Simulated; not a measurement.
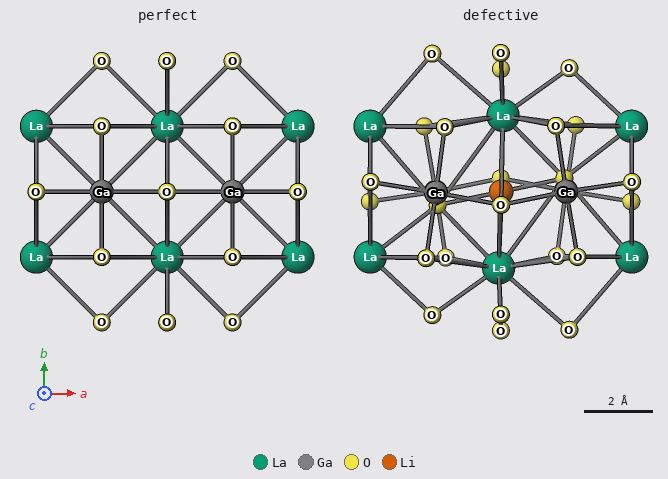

Left: perfect LaGaO₃. Right: the same region with one point defect, after relaxing the atoms in a supercell of 40 sites. A ball-and-stick model of the atoms within 4.6 Å of one point, in a slice 4.2 Å thick across the line of sight, seen along the c axis.

Level of theory: DFT, PBEsol, PAW, plane waves. Settings: plane-wave cutoff 420 eV; k-point mesh 1 × 1 × 1; mesh shifted by (0.25, 0.25, 0.25); no spin polarisation. Fermi-Dirac smearing of 0.01 eV. A uniform background neutralises the charged cell. The axes drawn are those of the host's conventional cell.

What kind of defect was made?

An extra lithium atom is put between the host's atoms (an interstitial).

The charge state of the cell is +1.

How does the lattice respond?

The Li atom starts at a place that has, in the undisturbed host, about 4 O at 1.93 to 1.94 Å, 2 La at 1.93 to 1.94 Å around it and ends with 4 O at 1.87 to 1.92 Å. Of the host's atoms, an oxygen atom moves furthest from its site, by 0.42 Å.

Limits of the set-up: the periodic images lie only 7.7 Å apart, so the values are limited by the cell's size; the cell is charged, on a uniform background, and energies carry no finite-size correction.

Run time: a run of the PBEsol relaxation behind this (41 atoms in its input) took 18 s on 8 threads of Intel Xeon 6975P-C. The command was `dft run in.yaml --threads 8 --pin off --max-ram 13300MiB --runs-dir r --events-out ev --progress --plain`. The machine was shared, so the time is rough. The program was a development build.
